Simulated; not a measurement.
# hcp Ru(0001) / hcp Re(0001) interface: specific resistance

Aim: the specific resistance of the hcp Ru(0001) / hcp Re(0001) interface.

Method: plane-wave DFT, PBE, PAW files; ballistic transport by layer matching (Landauer), zero bias; PAW set soft_1, in the first sound run; inputs show where later runs differ.

**1. Set-up**

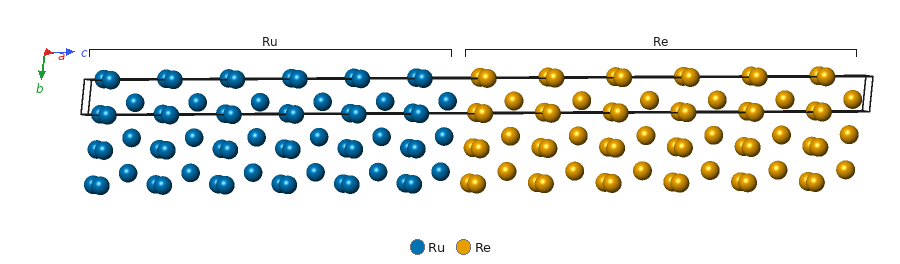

Start, viewed from the side, with the c axis across the page; ruthenium blue, rhenium orange. 1×3×1 cells are drawn. Some periodic images of atoms are drawn too.

The cell holds 24 atoms: 12 Ru and 12 Re. Its edges and angles: a = 2.733 Å, b = 2.733 Å, c = 52.467 Å, α = 90.0°, β = 90.0°, γ = 120.0°. It derives from Ru and Re. Regions: Ru, 12 atoms (12 Ru); Re, 12 atoms (12 Re). The structure's axis is c.

**2. Transmission: PBE**

Both metals share one in-plane lattice, the mean of the two, each at its own atomic volume. The two leads are named in the middle of each metal, so that only one of the cell's two interfaces is crossed. The mesh across the current, 52×52, is finer than the density's, because channels open and close sharply across the zone. Energies from -0.27 to 0.27 eV in steps of 0.036 eV cover the slope of the Fermi function at 300 K, so the program can form a conductance.

Input file input.yaml:

```yaml
crystal:
  lattice:
    - [2.7333, 0.0, 0.0]
    - [-1.36665, 2.3671072362, 0.0]
    - [0.0, 0.0, 52.467193596]
  atoms:
    - { symbol: Ru, position: [0.0, 0.0, 0.019059529] }
    - { symbol: Ru, position: [0.3333333333, 0.6666666667, 0.059048062] }
    - { symbol: Ru, position: [0.0, 0.0, 0.099036595] }
    - { symbol: Ru, position: [0.3333333333, 0.6666666667, 0.139025128] }
    - { symbol: Ru, position: [0.0, 0.0, 0.179013661] }
    - { symbol: Ru, position: [0.3333333333, 0.6666666667, 0.219002194] }
    - { symbol: Ru, position: [0.0, 0.0, 0.258990727] }
    - { symbol: Ru, position: [0.3333333333, 0.6666666667, 0.29897926] }
    - { symbol: Ru, position: [0.0, 0.0, 0.338967793] }
    - { symbol: Ru, position: [0.3333333333, 0.6666666667, 0.378956326] }
    - { symbol: Ru, position: [0.0, 0.0, 0.418944859] }
    - { symbol: Ru, position: [0.3333333333, 0.6666666667, 0.458933392] }
    - { symbol: Re, position: [0.0, 0.0, 0.5006000587] }
    - { symbol: Re, position: [0.3333333333, 0.6666666667, 0.543944859] }
    - { symbol: Re, position: [0.0, 0.0, 0.5872896593] }
    - { symbol: Re, position: [0.3333333333, 0.6666666667, 0.6306344597] }
    - { symbol: Re, position: [0.0, 0.0, 0.67397926] }
    - { symbol: Re, position: [0.3333333333, 0.6666666667, 0.7173240603] }
    - { symbol: Re, position: [0.0, 0.0, 0.7606688607] }
    - { symbol: Re, position: [0.3333333333, 0.6666666667, 0.804013661] }
    - { symbol: Re, position: [0.0, 0.0, 0.8473584614] }
    - { symbol: Re, position: [0.3333333333, 0.6666666667, 0.8907032617] }
    - { symbol: Re, position: [0.0, 0.0, 0.934048062] }
    - { symbol: Re, position: [0.3333333333, 0.6666666667, 0.9773928624] }
kpoints:
  mp_grid: { grid: [16, 16, 1] }
hamiltonian:
  xc: pbe
  pseudopotentials: { kind: paw, paw: { folder: soft_1 } }
scf:
  occupations: { method: fermi_dirac, width: 0.1 }
output:
  transmission:
    leads: [[5, 7], [17, 19]]
    kmesh: [52, 52]
    e_range: [-0.27, 0.27]
    de: 0.036
  write_potential: true
  write_density: true
  volumetric_format: npy
  elf: true
```

Started as:

```sh
$ dft run input.yaml --threads 4 --pin off --max-ram 15360MiB --backend cpu --events-out ev --progress --plain --runs-dir out
```

Numbers of over 12 decimals in the logs are rounded to 6 here.

Output:

```text
Engine: dft, aarch64-unknown-linux-gnu
Pseudopotentials: kind: paw
Pseudopotential: Ru, paw, valence charge 16, recommended cutoff 420 eV (normal), soft_1/Ru.paw
Pseudopotential: Re, paw, valence charge 15, recommended cutoff 420 eV (normal), soft_1/Re.paw
Functional definition: PBE
  parameter kappa = 0.804
  parameter beta = 0.066725
  exchange = pbe_x(kappa = kappa, mu = beta*pi^2/3)
  correlation = pbe_c(beta = beta)
Crystal: 24 atoms, lattice volume = 339.463 Å³
Basis set: ecut = 420 eV, 6685 PW (Γ)
Bands: 224, of which v1, the nominal top of the filled ones, is band 186 counted from 1 (185 counted from 0)
Symmetry: 12 space group operations
Space group: P-3m1 (ITA 164), of the structure as read, at distance tolerance 7.0e-5 Å
k-points: 30 of 256
Non-local potential: Ru, projectors of the file, l = 0: 3, l = 1: 2, l = 2: 2, l = 3: 1
Non-local potential: Re, projectors of the file, l = 0: 3, l = 1: 2, l = 2: 2, l = 3: 1
PAW form: soft (Blöchl's): semilocal exchange-correlation on the pseudo side does not see the compensation charge
PAW one-centre angular grid: Ru, 590 points (default); XC on 64 Gauss nodes
PAW one-centre angular grid: Re, 590 points (default); XC on 64 Gauss nodes
Initial density: superposition of atomic densities (chi_scale 0.1, normalization cell, long waves of neutral atoms (reshape's long-wave potential 87.17 eV rms, cloud 2.97 Å wide))
Initial wavefunctions: pseudopotential atomic-orbital guess
Functional: x = pbe(κ = 0.804, μ = 0.219515), c = pbe(β = 0.066725)
SCF iter   1: F=—  HF=-201005.754352 eV  |F-HF|=—  |Δ(HF+E_count)|=         —  Δρ=1.72e-1  dr2=6.21e3  ethr=3.10e-3  ⟨swp⟩=5.0  Hψ=20975  notcnv=0  defer=12
preconditioner: auto → Kerker (q_TF=auto, 2.770 Å⁻¹)  [metal: Δε(μ)=0.003 eV  Ē_g=5.732 eV  σ=0.100 eV  W_gap=0.01  n_scr=124 (ndim 8)  ℏωp=27.0 eV  f_vac=0.000  D(μ)=18.20/eV (n_scr^D=214)]
SCF iter   2: F=—  HF=-200984.461375 eV  |F-HF|=—  |Δ(HF+E_count)|=    2.13e1  Δρ=8.69e-2  dr2=2.11e3  ethr=3.10e-3  ⟨swp⟩=2.0  Hψ=13240  notcnv=0  defer=136
SCF iter   3: F=—  HF=-200976.831495 eV  |F-HF|=—  |Δ(HF+E_count)|=    7.63e0  Δρ=1.60e-2  dr2=8.41e0  ethr=3.10e-3  ⟨swp⟩=2.4  Hψ=12111  notcnv=0  defer=132
SCF iter   4: F=—  HF=-200976.559878 eV  |F-HF|=—  |Δ(HF+E_count)|=   2.72e-1  Δρ=6.02e-3  dr2=1.46e1  ethr=2.26e-3  ⟨swp⟩=2.1  Hψ=8327  notcnv=0  defer=139
SCF iter   5: F=—  HF=-200976.512901 eV  |F-HF|=—  |Δ(HF+E_count)|=   4.70e-2  Δρ=1.77e-3  dr2=1.50e-1  ethr=2.26e-3  ⟨swp⟩=1.0  Hψ=6543  notcnv=0  defer=139
SCF iter   6: F=—  HF=-200976.510690 eV  |F-HF|=—  |Δ(HF+E_count)|=   2.21e-3  Δρ=2.37e-4  dr2=6.20e-3  ethr=4.03e-5  ⟨swp⟩=1.0  Hψ=6543  notcnv=0  defer=155
SCF iter   7: F=—  HF=-200976.510648 eV  |F-HF|=—  |Δ(HF+E_count)|=   4.20e-5  Δρ=1.09e-4  dr2=1.64e-3  ethr=1.67e-6  ⟨swp⟩=1.1  Hψ=6551  notcnv=0  defer=155
SCF iter   8: F=—  HF=-200976.510634 eV  |F-HF|=—  |Δ(HF+E_count)|=   1.40e-5  Δρ=3.42e-5  dr2=2.89e-4  ethr=4.40e-7  ⟨swp⟩=1.0  Hψ=6543  notcnv=0  defer=155
SCF iter   9: F=—  HF=-200976.510657 eV  |F-HF|=—  |Δ(HF+E_count)|=   2.26e-5  Δρ=1.26e-5  dr2=4.34e-5  ethr=7.76e-8  ⟨swp⟩=1.0  Hψ=6543  notcnv=0  defer=155
SCF iter  10: F=—  HF=-200976.511026 eV  |F-HF|=—  |Δ(HF+E_count)|=   3.69e-4  Δρ=2.00e-6  dr2=1.53e-6  ethr=1.17e-8  ⟨swp⟩=1.0  Hψ=6712  notcnv=0  defer=159
SCF iter  11: F=-200976.511026 eV  HF=-200976.511026 eV  |F-HF|=2.66e-8  |Δ(HF+E_count)|=   3.93e-9  Δρ=3.81e-7  dr2=2.69e-8  ethr=2.69e-11  ⟨swp⟩=5.5  Hψ=16268  notcnv=0
SCF 1 converged in 11 iterations: F = -200976.511026 eV  dr2 = 2.69e-8
  greatest PAW one-centre occupation: 1.000 electrons in one spin orbital (limit 2), on the Re atom at site 23 (counted from 0), in its partial waves of l = 0
transmission: 1441 of 14364 steps passed
transmission: 2873 of 14364 steps passed
[...]
transmission: 14364 of 14364 steps passed
SCF converged after 11 iterations
Free energy (F): -200976.511026 eV
Harris-Foulkes:  -200976.511026 eV  (|F-HF|=2.66e-8)
Internal energy: -200975.880005 eV  (E = F + TS)
E sigma→0 (E₀):  -200976.195515 eV
Entropy (-TS):   -0.631020 eV (-26.293 meV/atom)
Fermi energy:    23.730867 eV
--- Per-component energies (eV) ---
  E_band       = -1514.758293
  E_kinetic    = 11805.869894
  E_local      = -46768.865639  (includes V_loc(G=0)·N_el)
  E_nonlocal   = 5910.665224
  E_hartree    = 19427.932183
  E_xc         = -6323.222322
  E_vxc        = -6066.952203  (∫ρ·V_xc dr)
  E_paw        = -146473.341649  (= ΣΔE_a)
  E_vpaw       = -5251.316881  (= ΣTr[D̂ρ^β])
  E_aug_tail   = 0.008257  (compensation charges beyond the density's cutoff)
  E_ewald      = -38554.925954
  E_smearing   = -0.631020  (= −TS)
  E_closure    = -0.000000  (closes the sum)
  Σ components = -200976.511026   (vs F -200976.511026, Δ=0.00e0)
--- Band table (eV; the first three rows and the last of 30) ---
  k-point 0: bands = [... 182 lower, 22.5181, 22.6228, 22.6228, 22.7767, 22.7767, 22.8150, 22.8470, 22.8470, ... 34 higher]
  k-point 1: bands = [... 182 lower, 22.4755, 22.5408, 22.5965, 22.7095, 22.7430, 22.8130, 22.8282, 22.8615, ... 34 higher]
  k-point 2: bands = [... 182 lower, 22.5810, 22.6425, 22.6552, 22.7108, 22.7359, 22.7621, 22.8024, 22.8347, ... 34 higher]
  k-point 29: bands = [... 182 lower, 23.5812, 24.0330, 24.0334, 24.6115, 24.6179, 24.6666, 24.7030, 24.7276, ... 34 higher]
--- Transmission ---
  basis      : 55 plane waves across, 57 finite elements along
  points     : 252, standing for a mesh of 52 x 52
  filling    : by the input's occupations and mesh, since the crystals that have channels conduct as metals do. If one of these is a semiconductor, that mesh has misplaced its level
  energies   : 16 from -0.270000 to 0.270000 eV about the Fermi level, 0.036000 eV apart; the leads are filled to 0.000000 eV, and channels, transmission and decay are at 0.018000 eV
  crystal 0  : Ru2, at the sites [5, 7], period 4.1962 Å, over 25.18 Å; its Hamiltonian steps by up to 1.8 meV
    offset         : up to 0.0000 Å between an atom of the period and one for which it stands
    filled         : 7.3 meV over the level at which it is neutral
    channels       : 1.409024e0 a spin
    conductance    : 1.7057e15 S/m² at 300 K; may be off by some 0.0 % by where its bands' edges are placed, 1.7 % from the k-mesh, 0.2 % from the distance to neutral
    slowest decay  : 0.0415 /Å at (0.3077, 0.0192)
  crystal 1  : Re2, at the sites [17, 19], period 4.5484 Å, over 27.29 Å; its Hamiltonian steps by up to 4.4 meV
    offset         : up to 0.0000 Å between an atom of the period and one for which it stands
    filled         : 3.2 meV over the level at which it is neutral
    channels       : 1.319527e0 a spin
    conductance    : 1.5937e15 S/m² at 300 K; may be off by some 0.0 % by where its bands' edges are placed, 2.2 % from the k-mesh, 0.0 % from the distance to neutral
    slowest decay  : 0.0076 /Å at (0.0385, 0.0000)
  junction   : crystal 0 to crystal 1, 13.24 to 34.92 Å
    transmission   : 9.084325e-1 a spin
    conductance    : 1.0881e15 S/m² at 300 K (1.0997e15 on every other point, 1.0868e15 on every other energy)
    error estimate : 0.1 % from the energy spacing and 0.2 % from band edges of the leads and from resonances (wavevectors taken as independent; lower de), 2.2 % from the k-mesh, 1.4 % from the steps of its leads' Hamiltonians or their offsets (lay more layers), 0.2 % from the distance to neutral
    resistance     : 3.1243e-4 Ω µm² beyond half of each lead's own
```

The job ended after 6.4 min (4 threads of Arm Neoverse V1, shared host; peak memory 2.6 GiB; 17 min of CPU time).

Numbers from this step:

- free energy: -200976.5110 eV
- energy at zero smearing: -200976.1955 eV
- Fermi energy: 23.73 eV
- cell area: 6.470 Å²
- step of the lead's potential: 1.8 meV
- ballistic conductance of the lead: 1.71e15 S/m²
- estimated errors of the lead's conductance: 0, 1.7, 0.2 % (band edges, k-mesh, distance from neutral)
- lead conductance per cell: 1.424 G₀
- step of the upper lead's potential: 4.4 meV
- ballistic conductance of the upper lead: 1.59e15 S/m²
- conductance of the junction: 1.09e15 S/m²
- junction conductance per cell: 0.9086 G₀
- estimated errors of the junction's conductance: 0.1, 0.2, 2.2, 1.4, 0.2 % (energy step, band edges, k-mesh, leads' steps, distance from neutral)
- area resistance that the stack adds (contact term taken off, spin by spin): 0.3124 fΩ m²

Per spin. Table of transmission, zone mean by energy, zero at the Fermi level:

| energy (eV) | transmission, zone mean |
| --- | --- |
| -0.270 | 1.01 |
| -0.234 | 0.999 |
| -0.198 | 0.984 |
| -0.162 | 0.967 |
| -0.126 | 0.936 |
| -0.090 | 0.924 |
| -0.054 | 0.911 |
| -0.018 | 0.917 |
| 0.018 | 0.908 |
| 0.054 | 0.894 |
| 0.090 | 0.882 |
| 0.126 | 0.884 |
| 0.162 | 0.886 |
| 0.198 | 0.895 |
| 0.234 | 0.892 |
| 0.270 | 0.886 |

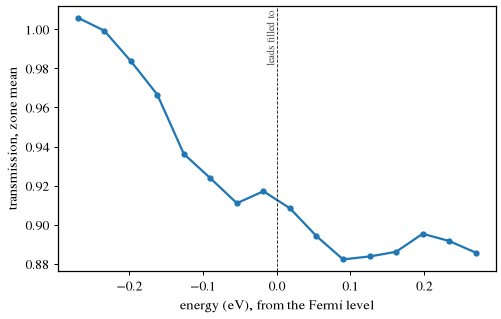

Transmission, zone mean against energy.

Per spin. Open channels, zone mean against energy, zero at the Fermi level:

```
energy (eV)  lead  upper lead
     -0.270  1.48        1.42
     -0.234  1.48        1.38
     -0.198  1.45        1.41
     -0.162  1.42        1.39
     -0.126  1.41        1.36
     -0.090  1.40        1.37
     -0.054  1.45        1.33
     -0.018  1.46        1.34
      0.018  1.41        1.32
      0.054  1.38        1.32
      0.090  1.35        1.33
      0.126  1.36        1.33
      0.162  1.39        1.31
      0.198  1.41        1.32
      0.234  1.39        1.32
      0.270  1.38        1.31
```

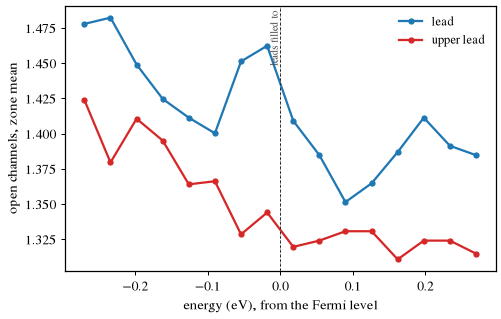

Open channels, zone mean against energy.

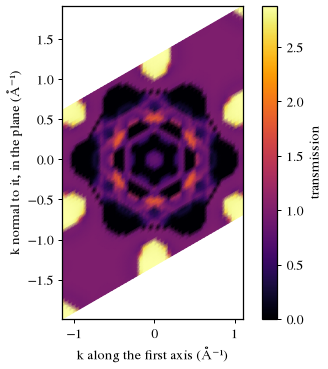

Transmission over k1 and k2. At -0.0180 eV from the Fermi level (the log's summary may quote the solved energy on the other side of it).

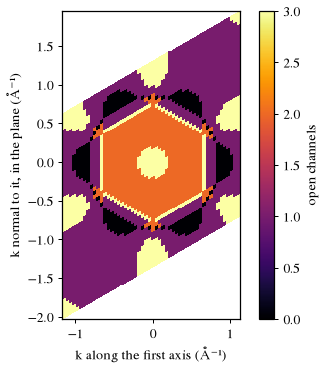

Open channels over k1 and k2. At -0.0180 eV from the Fermi level (the log's summary may quote the solved energy on the other side of it).

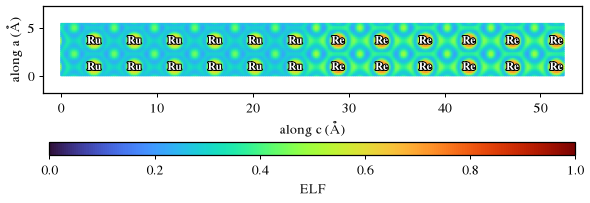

ELF in the ca plane at fractional y = 0.667, with atoms of Ru and Re within 0.2 Å of it. It is the smooth field of the valence electrons, not physical close to the nuclei.

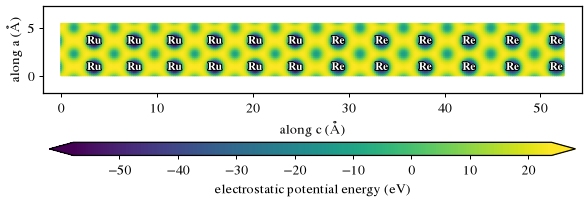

Electrostatic potential energy in the ca plane at fractional y = 0.667, with atoms of Ru and Re within 0.2 Å of it. With pseudopotentials it is smooth inside the atoms' cores, unlike the true potential.

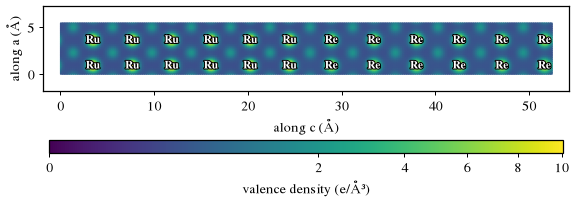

Valence density in the ca plane at fractional y = 0.667, with atoms of Ru and Re within 0.2 Å of it. It is the smooth field of the valence electrons, not physical close to the nuclei. The colour scale is stretched toward low values.

The larger of the two leads' potential steps is 4.4 meV from period to period, small in itself. The program estimates the junction's conductance to 2.2 % from the k-mesh, 0.2 % from the leads' distance from neutral and 1.4 % from their steps.

**3. Resistance: PBE**

This step: plane-wave DFT, PBE, PAW files; ballistic transport by layer matching (Landauer), zero bias; specific resistance of one interface, 1/T less the mean of the leads' 1/N; PAW set soft_1.

Numbers from this step:

```yaml
area_resistance: 0.3132 fΩ m²
t_over_the_leads_mean_channel_count: 0.6588
twice_the_interface_resistance_2ar_or_2ar_star_for_magnets: 0.6263 fΩ m²
```

Twice the interface resistance is 0.626 fΩ m² here.

By hand, with T and the leads' channels N averaged over the energies near the Fermi level: RA = A (h/2e²)(1/T − ½[1/N₁ + 1/N₂]) = 6.470×10⁻²⁰ m² × 12 906 Ω × (1/0.9077 − ½[1/1.427 + 1/1.329]) = 0.313 fΩ m².

**4. Transmission: PBE, coarse mesh, least span asked of the mesh across the current 40 Å**

The same cell on a mesh a third as fine shows what a quick run would give. To save time only the energies from -0.06 to 0.06 eV are solved. The mesh is 18×18 and the cutoff, the files' own for this level, 420 eV.

This step: plane-wave DFT, PBE, PAW files; ballistic transport by layer matching (Landauer), zero bias; PAW set soft_1.

Changes to input.yaml since step 2:

```diff
@@ -40,5 +40,5 @@
     leads: [[5, 7], [17, 19]]
-    kmesh: [52, 52]
-    e_range: [-0.27, 0.27]
-    de: 0.036
+    kmesh: [18, 18]
+    e_range: [-0.06, 0.06]
+    de: 0.04
   write_potential: true
@@ -46,2 +46 @@
   volumetric_format: npy
-  elf: true
```

Output:

```text
[...]
Crystal: 24 atoms, lattice volume = 339.463 Å³
Basis set: ecut = 420 eV, 6685 PW (Γ)
Bands: 224, of which v1, the nominal top of the filled ones, is band 186 counted from 1 (185 counted from 0)
Symmetry: 12 space group operations
[...]
k-points: 30 of 256
[...]
SCF iter   1: F=—  HF=-201005.754352 eV  |F-HF|=—  |Δ(HF+E_count)|=         —  Δρ=1.72e-1  dr2=6.21e3  ethr=3.10e-3  ⟨swp⟩=5.0  Hψ=20975  notcnv=0  defer=12
[...]
SCF iter  11: F=-200976.511026 eV  HF=-200976.511026 eV  |F-HF|=2.66e-8  |Δ(HF+E_count)|=   3.93e-9  Δρ=3.81e-7  dr2=2.69e-8  ethr=2.69e-11  ⟨swp⟩=5.5  Hψ=16268  notcnv=0
SCF 1 converged in 11 iterations: F = -200976.511026 eV  dr2 = 2.69e-8
[...]
transmission: 211 of 2109 steps passed
transmission: 423 of 2109 steps passed
[...]
transmission: 2109 of 2109 steps passed
SCF converged after 11 iterations
Free energy (F): -200976.511026 eV
[...]
Internal energy: -200975.880005 eV  (E = F + TS)
E sigma→0 (E₀):  -200976.195515 eV
Entropy (-TS):   -0.631020 eV (-26.293 meV/atom)
Fermi energy:    23.730867 eV
[...]
--- Band table (eV; the first three rows and the last of 30) ---
  k-point 0: bands = [... 182 lower, 22.5181, 22.6228, 22.6228, 22.7767, 22.7767, 22.8150, 22.8470, 22.8470, ... 34 higher]
  k-point 1: bands = [... 182 lower, 22.4755, 22.5408, 22.5965, 22.7095, 22.7430, 22.8130, 22.8282, 22.8615, ... 34 higher]
  k-point 2: bands = [... 182 lower, 22.5810, 22.6425, 22.6552, 22.7108, 22.7359, 22.7621, 22.8024, 22.8347, ... 34 higher]
  k-point 29: bands = [... 182 lower, 23.5812, 24.0330, 24.0334, 24.6115, 24.6179, 24.6666, 24.7030, 24.7276, ... 34 higher]
--- Transmission ---
  basis      : 55 plane waves across, 57 finite elements along
  points     : 37, standing for a mesh of 18 x 18
[...]
channels       : 1.450617e0 a spin
    conductance    : none, the energies end too early or step too widely for 300 K: set another output.transmission.e_range or a lower de, or, where they end at an eighth of basis.ecutwfc, a higher one
    slowest decay  : 0.0710 /Å at (0.2778, 0.1111)
[...]
channels       : 1.277778e0 a spin
[...]
slowest decay  : 0.0319 /Å at (0.1111, 0.1111)
  junction   : crystal 0 to crystal 1, 13.24 to 34.92 Å
    transmission   : 9.114309e-1 a spin
[...]
```

The job ended after 62 s (4 threads; peak memory 2.6 GiB).

The run finished; it serves as a test, and its numbers are not taken as the result.

**5. Resistance: PBE, coarse mesh**

This step: plane-wave DFT, PBE, PAW files; ballistic transport by layer matching (Landauer), zero bias; specific resistance of one interface, 1/T less the mean of the leads' 1/N; PAW set soft_1.

This step gave:

```yaml
area_resistance: 0.2894 fΩ m²
t_over_the_leads_mean_channel_count: 0.6728
twice_the_interface_resistance_2ar_or_2ar_star_for_magnets: 0.5787 fΩ m²
```

Twice the interface resistance is 0.579 fΩ m² here, against 0.626 in the first run; 67.3 % of the two leads' mean channel count pass, 65.9 % before.

[end of part 1 of 3]

[Logs are printed without paths, hosts, clocks, repeated set-up lines and the standing remarks that a program may print on its own settings, such as how far it seeks lower states.]

[Hosts, paths, dates, database ids (printed as entryN), source tags and the programs' standing remarks are cut or masked in the printed files.]
